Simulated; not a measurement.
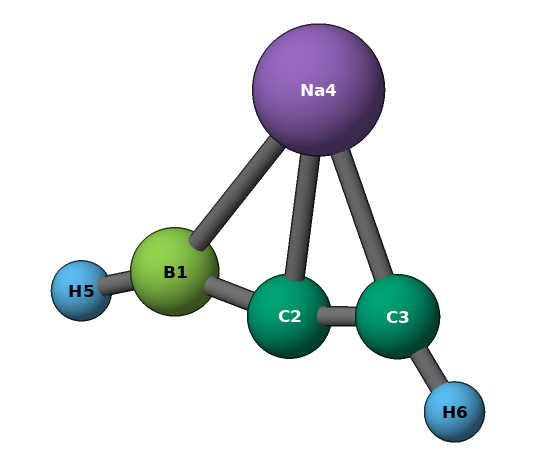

The questions are on Mulliken charges. The computed structure is the end point of a PBE0-D4/def2-TZVP optimisation. No frequency run is at hand to confirm it as a minimum. Method: RKS PBE0-D4/def2-TZVP.

Give the Mulliken charges atom by atom.

```csv
atom,value (e)
B1,−0.41
C2,0.07
C3,−0.48
Na4,0.65
H5,0.06
H6,0.12
```

Mulliken values depend strongly on the basis set and can even reverse the polarity of a bond.

Timing: the PBE0-D4/def2-TZVP run behind this (6 atoms in its input) took 25 s of wall time on 2 threads of Arm Neoverse V2. The host was shared, so the time is rough. The program was a development build.
